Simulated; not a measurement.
# Fe3Pb: one candidate structure, part 2 of 3

Aim: relax Fe3Pb from this start, A15 type (Pm-3n, No. 223), and see where it ends.

DFT PBE, scalar-relativistic, plane waves, PAW. The steps go on from the part before.

### 3 A loose first relaxation

input.yaml reads:

```yaml
crystal:
  lattice:
    - [5.0868975922, 0.0, 0.0]
    - [0.0, 5.0868975922, 0.0]
    - [0.0, 0.0, 5.0868975922]
  atoms:
    - { symbol: Fe, position: [0.0, 0.5, 0.25], spin: 3.09 }
    - { symbol: Fe, position: [0.0, 0.5, 0.75], spin: 3.09 }
    - { symbol: Fe, position: [0.25, 0.0, 0.5], spin: 3.09 }
    - { symbol: Fe, position: [0.75, 0.0, 0.5], spin: 3.09 }
    - { symbol: Fe, position: [0.5, 0.75, 0.0], spin: 3.09 }
    - { symbol: Fe, position: [0.5, 0.25, 0.0], spin: 3.09 }
    - { symbol: Pb, position: [0.0, 0.0, 0.0] }
    - { symbol: Pb, position: [0.5, 0.5, 0.5] }
basis:
  ecutwfc: 420
kpoints:
  mp_grid: { grid: [4, 4, 4] }
hamiltonian:
  xc: pbe
scf:
  occupations: { method: gaussian, width: 0.1 }
  lower_state_search: "off"
output:
  forces: true
  stress: true
  eigenvalues: true
  populations: true
magnetization:
  spin_polarized: true
relax:
  adjacent_minimum: "off"
  f_tol: 0.04
  max_steps: 70
  cell: { stress_tol: 0.4 }
```

Started as:

```
$ dft run input.yaml --threads 1 --pin off --max-ram 2560MiB --backend cpu --events-out ev --progress --plain --runs-dir out
```

The program printed:

```text
Warning: RAYON_NUM_THREADS=1 ignored (pool sized by the plan → 1); use --threads N
Engine: dft, aarch64-unknown-linux-gnu
Pseudopotentials: kind: paw
Pseudopotential: Fe, paw, valence charge 16, recommended cutoff 420 eV (normal), Fe.paw
Pseudopotential: Pb, paw, valence charge 14, recommended cutoff 420 eV (normal), Pb.paw
Functional definition: PBE
  parameter kappa = 0.804
  parameter beta = 0.06672455060314922
  exchange = pbe_x(kappa = kappa, mu = beta*pi^2/3)
  correlation = pbe_c(beta = beta)
Crystal: 8 atoms, lattice volume = 131.631 Å³
Basis set: ecut = 420 eV, 2553 PW (Γ), exchange–correlation on 72×72×72 points (8 copies of the dense FFT grid, shifted against one another)
Bands: 86, of which v1, the nominal top of the filled ones, is band 62 counted from 1 (61 counted from 0)
Symmetry: 48 space group operations
Space group: Pm-3n (ITA 223), of the structure as read, at distance tolerance 5.1e-5 Å
Magnetic group: BNS 223.104 (UNI 1606), of the structure as read, at distance tolerance 5.1e-5 Å
k-points: 10 of 64
Non-local potential: Fe, projectors of the file, l = 0: 3, l = 1: 2, l = 2: 3, l = 3: 1
Non-local potential: Pb, projectors of the file, l = 0: 2, l = 1: 2, l = 2: 2, l = 3: 2
PAW form: soft (Blöchl's): semilocal exchange-correlation on the pseudo side does not see the compensation charge
PAW one-centre angular grid: Fe, 590 points (default); XC on 64 Gauss nodes
PAW one-centre angular grid: Pb, 590 points (default); XC on 64 Gauss nodes
Initial density: superposition of atomic densities (chi_scale 0.1, normalization cell, long waves kept (reshape's long-wave potential 0.00 eV rms))
Starting moments: Σ|m| = 18.54 μB on 6 of 8 sites
Initial wavefunctions: pseudopotential atomic-orbital guess
Functional: x = pbe(κ = 0.804, μ = 0.2195149727645171), c = pbe(β = 0.06672455060314922)
SCF iter   1: F=—  HF=-50696.701140 eV  |F-HF|=—  |Δ(HF+E_count)|=         —  Δρ=7.95e-2 (↑4.97e-2 ↓7.95e-2)  dr2=2.49e1  dr2_m=5.86e-1  M=14.876 μB ∫|m|=15.638 μB  β_m=0.30  ethr=3.10e-3  ⟨swp⟩=5.8  Hψ=6563  notcnv=0  defer=16
preconditioner: auto → Kerker (q_TF=auto, 2.701 Å⁻¹)  [metal: Δε(μ)=0.039 eV  Ē_g=10.243 eV  σ=0.100 eV  W_gap=0.21  n_scr=32 (ndim 8)  ℏωp=28.2 eV  f_vac=0.000  D(μ)=7.98/eV (n_scr^D=80)]
spin=Collinear: Kerker preconditioning applied to the charge; magnetization (m = ρ↑ − ρ↓) channel mixes plain (no charge-response kernel on spin).
SCF iter   2: F=—  HF=-50692.965462 eV  |F-HF|=—  |Δ(HF+E_count)|=    3.74e0  Δρ=2.49e-2 (↑1.84e-2 ↓2.49e-2)  dr2=3.49e0  dr2_m=1.40e-1  M=16.232 μB ∫|m|=17.036 μB  β_m=0.30  ethr=3.10e-3  ⟨swp⟩=3.5  Hψ=3620  notcnv=0  defer=220
Mixer restart at iter 2: flushing history
spin-set hold released at iteration 2 (the charge has settled, or the pull on large starting moments outlasts its swing): the magnetisation degrees of freedom join the quasi-Newton model from the next iteration; the mixer history was flushed
SCF iter   3: F=—  HF=-50692.533804 eV  |F-HF|=—  |Δ(HF+E_count)|=   4.32e-1  Δρ=1.92e-2 (↑1.35e-2 ↓1.92e-2)  dr2=2.13e0  dr2_m=6.71e-2  M=16.249 μB ∫|m|=17.144 μB  β_m=0.65  ethr=2.82e-3  ⟨swp⟩=2.0  Hψ=2218  notcnv=0  defer=220
SCF iter   4: F=—  HF=-50692.026191 eV  |F-HF|=—  |Δ(HF+E_count)|=   5.08e-1  Δρ=1.06e-2 (↑3.54e-3 ↓1.06e-2)  dr2=1.69e-1  dr2_m=2.51e-2  M=16.501 μB ∫|m|=17.638 μB  β_m=0.82  ethr=1.72e-3  ⟨swp⟩=3.0  Hψ=2620  notcnv=0  defer=220
SCF iter   5: F=—  HF=-50692.019473 eV  |F-HF|=—  |Δ(HF+E_count)|=   6.72e-3  Δρ=7.04e-3 (↑7.04e-3 ↓4.09e-3)  dr2=1.23e-1  dr2_m=3.30e-3  M=16.444 μB ∫|m|=17.612 μB  β_m=0.73  ethr=1.36e-4  ⟨swp⟩=2.5  Hψ=3209  notcnv=0  defer=216
SCF iter   6: F=—  HF=-50691.989741 eV  |F-HF|=—  |Δ(HF+E_count)|=   2.97e-2  Δρ=1.05e-3 (↑1.05e-3 ↓6.43e-4)  dr2=1.47e-3  dr2_m=5.18e-4  M=16.550 μB ∫|m|=17.724 μB  β_m=0.87  ethr=9.88e-5  ⟨swp⟩=2.0  Hψ=2276  notcnv=0  defer=216
SCF iter   7: F=—  HF=-50691.990572 eV  |F-HF|=—  |Δ(HF+E_count)|=   8.31e-4  Δρ=5.91e-4 (↑5.91e-4 ↓5.18e-4)  dr2=1.11e-3  dr2_m=6.14e-6  M=16.554 μB ∫|m|=17.730 μB  β_m=0.93  ethr=1.19e-6  ⟨swp⟩=2.0  Hψ=2543  notcnv=0  defer=216
SCF iter   8: F=—  HF=-50691.990394 eV  |F-HF|=—  |Δ(HF+E_count)|=   1.78e-4  Δρ=9.15e-5 (↑9.15e-5 ↓8.54e-5)  dr2=2.86e-5  dr2_m=2.32e-7  M=16.561 μB ∫|m|=17.737 μB  β_m=0.97  ethr=8.97e-7  ⟨swp⟩=2.0  Hψ=1959  notcnv=0  defer=216
SCF iter   9: F=—  HF=-50691.990404 eV  |F-HF|=—  |Δ(HF+E_count)|=   1.04e-5  Δρ=2.79e-5 (↑2.79e-5 ↓2.52e-5)  dr2=3.04e-6  dr2_m=3.24e-8  M=16.561 μB ∫|m|=17.737 μB  β_m=0.98  ethr=2.30e-8  ⟨swp⟩=2.1  Hψ=1996  notcnv=0  defer=216
SCF iter  10: F=—  HF=-50691.990404 eV  |F-HF|=—  |Δ(HF+E_count)|=   3.24e-7  Δρ=9.13e-6 (↑7.31e-6 ↓9.13e-6)  dr2=2.80e-7  dr2_m=2.39e-9  M=16.561 μB ∫|m|=17.736 μB  β_m=0.99  ethr=2.45e-9  ⟨swp⟩=2.0  Hψ=1958  notcnv=0  defer=216
SCF iter  11: F=-50691.990404 eV  HF=-50691.990404 eV  |F-HF|=1.07e-8  |Δ(HF+E_count)|=   2.80e-8  Δρ=2.38e-6 (↑1.40e-6 ↓2.38e-6)  dr2=1.47e-8  dr2_m=3.98e-10  M=16.561 μB ∫|m|=17.736 μB  ethr=8.06e-11  ⟨swp⟩=11.8  Hψ=8553  notcnv=0
SCF 1 converged in 11 iterations: F = -50691.990404 eV  dr2 = 1.47e-8
relax step   1: F+E_penalty+E_count = -50691.99040357 eV  Δ(F+E_penalty+E_count) = +0.000e0 eV  max|allowed force component| = 1.113e-17 eV/Å  Δτ_max = 0.0000 Å  P = -8.282 GPa  Ω = 131.631 Å³  (11 SCF iters, dr2 threshold 1.00e-7 eV, accepted)
[... 17 lines left out ...]
relax step   2: F+E_penalty+E_count = -50692.22802108 eV  Δ(F+E_penalty+E_count) = -2.376e-1 eV  max|allowed force component| = 5.096e-18 eV/Å  Δτ_max = 0.0000 Å  P = +4.503 GPa  Ω = 116.095 Å³  energy of the carried Pulay correction = +5.445e-3 eV  (8 SCF iters, dr2 threshold 8.00e-7 eV, accepted)
[... 13 lines left out ...]
relax step   3: F+E_penalty+E_count = -50692.28935093 eV  Δ(F+E_penalty+E_count) = -6.133e-2 eV  max|allowed force component| = 2.804e-17 eV/Å  Δτ_max = 0.0000 Å  P = -0.310 GPa  Ω = 121.130 Å³  energy of the carried Pulay correction = +3.607e-3 eV  (7 SCF iters, dr2 threshold 8.00e-7 eV, accepted)
[... 11 lines left out ...]
relax step   4: F+E_penalty+E_count = -50692.28508789 eV  Δ(F+E_penalty+E_count) = +4.263e-3 eV  max|allowed force component| = 2.602e-17 eV/Å  Δτ_max = 0.0000 Å  P = -0.282 GPa  Ω = 121.130 Å³  stress off target by 2.82e-1 GPa  SCF on the basis re-selected at this cell (its energy is not comparable with the rows above)  (6 SCF iters)
basis re-selected at this cell: Δ(F+E_penalty+E_count) = +4.263e-3 eV, ΔP = +0.028 GPa vs the last step (what re-selecting the basis moved, of the pressure what is left beyond the Pulay correction that the steps carried, after the strain that the cell walked since its last selection, with what the two solves' SCF thresholds leave and, on support functions, any second-order correction that the steps lacked; it is no measure of the basis error at this ecutwfc). This SCF's stress stands 2.82e-1 GPa from its target on what of the cell is left free (relax.cell.stress_tol is 4.00e-1 GPa) and its largest allowed force component is 2.60e-17 eV/Å (relax.f_tol is 4.00e-2 eV/Å): within both
SCF converged after 6 iterations
Magnetization: 15.8353 μB (69.9177 up, 54.0823 down)
Absolute magnetization: 16.9215 μB (∫|ρ↑−ρ↓|, with the PAW one-centre terms)
Spin contamination: 0.3690 ħ² per cell (⟨S²⟩ above its minimum at these occupations)
Per-site moments (μB) at R_I (Å): [(2.677445733578441, 1.020495559317291), (2.6774457335784416, 1.020495559317291), (2.677445733578441, 1.020495559317291), (2.677445733578441, 1.020495559317291), (2.6774457335784403, 1.020495559317291), (2.6774457335784407, 1.020495559317291), (-0.03980376101296673, 1.140948720685066), (-0.03980376101296594, 1.140948720685066)]
Free energy (F): -50692.285088 eV
Harris-Foulkes:  -50692.285088 eV  (|F-HF|=1.89e-10)
Internal energy: -50692.247932 eV  (E = F + TS)
E sigma→0 (E₀):  -50692.266510 eV
Entropy (-TS):   -0.037156 eV (-4.644 meV/atom)
Fermi energy:    16.251042 eV
--- Per-component energies (eV) ---
  E_band       = -1431.893781
  E_kinetic    = 2675.599588
  E_local      = -15699.743703  (includes V_loc(G=0)·N_el)
  E_nonlocal   = 2042.575765
  E_hartree    = 6611.931163
  E_xc         = -1138.626793
  E_vxc        = -1163.221552  (∫ρ·V_xc dr)
  E_paw        = -29039.148048  (= ΣΔE_a)
  E_vpaw       = -2510.975220  (= ΣTr[D̂ρ^β])
  E_aug_tail   = 0.004716  (compensation charges beyond the density's cutoff)
  E_ewald      = -16144.840620
  E_smearing   = -0.037156  (= −TS)
  E_closure    = 0.000000  (closes the sum)
  Σ components = -50692.285088   (vs F -50692.285088, Δ=0.00e0)
--- Forces (eV/Å), atoms counted from 1 ---
  atom   1  Fe     0.00000000     0.00000000     0.00000000
  atom   2  Fe    -0.00000000    -0.00000000    -0.00000000
  atom   3  Fe     0.00000000     0.00000000    -0.00000000
  atom   4  Fe    -0.00000000    -0.00000000     0.00000000
  atom   5  Fe    -0.00000000     0.00000000    -0.00000000
  atom   6  Fe     0.00000000    -0.00000000     0.00000000
  atom   7  Pb    -0.00000000    -0.00000000     0.00000000
  atom   8  Pb     0.00000000     0.00000000    -0.00000000
  max |Σ_I F_I| component: 4.63e-18 eV/Å
--- Stress (GPa, compression-positive) ---
       -0.281942      -0.000000       0.000000
       -0.000000      -0.281942      -0.000000
        0.000000      -0.000000      -0.281942
  P = ⅓ Tr σ = -0.2819 GPa (-2.819 kbar)
--- Band table (eV; the first three rows and the last of 20) ---
  k-point 0 ↑: bands = ["-72.1923", "-72.1865", "-72.1865", "-72.1575", "-72.1575", "-72.1575", "-38.3046", "-38.3046", "-38.3046", "-38.2858", "-38.2858", "-38.2709", "-38.2687", "-38.2687", "-38.2687", "-38.2654", "-38.2654", "-38.2654", "-38.2551", "-38.2551", "-38.2551", "-38.0224", "-38.0224", "-38.0224", "-0.5950", "-0.5950", "-0.5525", "-0.5525", "-0.5464", "-0.5464", "-0.5464", "-0.4801", "-0.4801", "-0.4801", "4.8724", "7.2064", "11.8209", "11.8209", "11.8209", "12.2112", "12.2112", "12.2112", "12.2826", "12.2826", "12.6503", "12.7461", "12.7461", "12.7461", "13.1047", "13.5684", "13.5684", "13.5842", "13.5842", "13.5842", "14.1951", "14.1951", "14.1951", "14.6882", "14.6882", "14.7737", "14.7737", "14.7737", "14.7740", "14.7740", "14.7740", "15.4319", "16.1188", "16.1188", "16.1188", "16.3860", "16.3860", "17.9898", "19.5865", "19.5865", "19.5865", "21.6175", "21.6175", "22.1304", "22.1304", "22.1304", "23.0618", "23.0618", "23.0618", "25.5757", "26.6555", "26.6555"]
[... 3 lines left out ...]
--- Relaxed structure (3 steps of the walk, 3 accepted, 1 SCFs on fresh bases) ---
  F+E_penalty+E_count = -50692.28508789 eV   max|allowed force component| = 2.602e-17 eV/Å   (the final SCF, on the basis selected at the relaxed cell)
  cell:  # Å, volume = 121.1299 Å³
    - [4.947857257295957, 1.4283980420871998e-33, -3.851859888774472e-34]
    - [1.4283980420871998e-33, 4.947857257295957, -2.5679065925163143e-34]
    - [-8.9876730738071e-34, -2.5679065925163143e-34, 4.947857257295957]
  atoms:
    - { symbol: Fe, position: [-1.2188229252902384e-33, 0.5, 0.25] }
    - { symbol: Fe, position: [-1.220400450285811e-33, 0.5, 0.75] }
    - { symbol: Fe, position: [0.25, 5.659340110581568e-34, 0.5] }
    - { symbol: Fe, position: [0.75, 1.2016765842739073e-33, 0.5] }
    - { symbol: Fe, position: [0.5, 0.75, -6.976850781200304e-35] }
    - { symbol: Fe, position: [0.5, 0.25, -7.13460328075756e-35] }
    - { symbol: Pb, position: [5.900066727581736e-34, 1.7613744418339412e-34, -6.98671031242263e-35] }
    - { symbol: Pb, position: [0.5, 0.5, 0.5] }
--- Löwdin populations: 8 sites ---
  site symbol       q [e]    m [muB]
     0     Fe     15.5286     2.7162
     1     Fe     15.5286     2.7162
     2     Fe     15.5286     2.7162
     3     Fe     15.5286     2.7162
     4     Fe     15.5286     2.7162
     5     Fe     15.5286     2.7162
     6     Pb     14.7838    -0.0937
     7     Pb     14.7838    -0.0937
  spilling = 0.010169 (of n_electrons = 124.000000)
```

Wall time 77 s (1 thread of Arm Neoverse V1, shared host); peak memory 0.55 GiB.

Step by step:

| step | energy from step 1 (eV/cell) | largest force component (eV/Å) | pressure (GPa) | volume (Å³) |
| --- | --- | --- | --- | --- |
| 1 | 0.0000 | 0.0000 | -8.28 | 131.63 |
| 2 | -0.2376 | 0.0000 | 4.50 | 116.10 |
| 3 | -0.2989 | 0.0000 | -0.31 | 121.13 |
| 4 | -0.2947 | 0.0000 | -0.28 | 121.13 |

Step 1 is the start. Step 4 repeats the geometry before it on a plane-wave basis chosen anew for that cell, so its energy need not be comparable with the rows above.

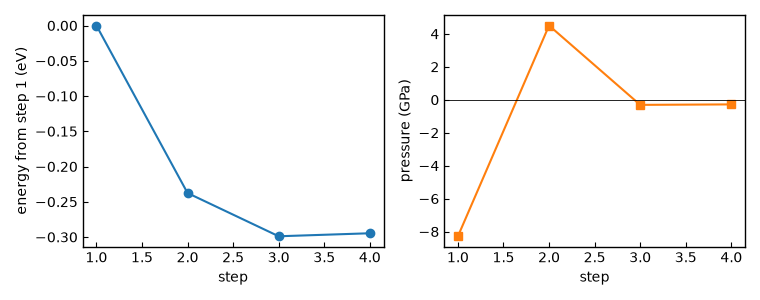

Energy and pressure along the relaxation.

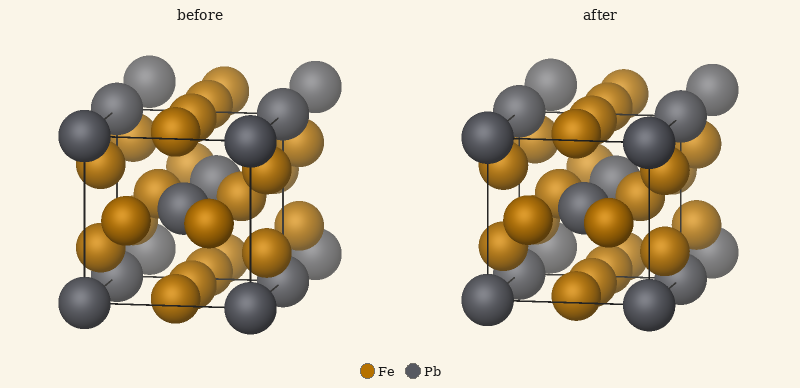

The structure before (left) and after (right) the relaxation, drawn at the same scale.

|  | before | after | change |
| --- | --- | --- | --- |
| a (Å) | 5.087 | 4.948 | -2.7 % |
| b (Å) | 5.087 | 4.948 | -2.7 % |
| c (Å) | 5.087 | 4.948 | -2.7 % |
| volume (Å³/atom) | 16.45 | 15.14 | -8.0 % |
| shortest distance (Å) | 2.543 | 2.474 | -2.7 % |
| space group (0.01 Å) | Pm-3n | Pm-3n | same |

Forces and stress were held to the start's 48 operations: a distortion of lower symmetry was not tested.

Per atom:

| atom | moment in the atom's sphere (μB) | Löwdin electrons |
| --- | --- | --- |
| Fe1 | 2.68 | 15.53 |
| Fe2 | 2.68 | 15.53 |
| Fe3 | 2.68 | 15.53 |
| Fe4 | 2.68 | 15.53 |
| Fe5 | 2.68 | 15.53 |
| Fe6 | 2.68 | 15.53 |
| Pb7 | -0.04 | 14.78 |
| Pb8 | -0.04 | 14.78 |

The Löwdin counts miss 1.26 of the 124 electrons, which the atomic orbitals do not span, so they are no charges.

(Part 2 of 3 ends here.)
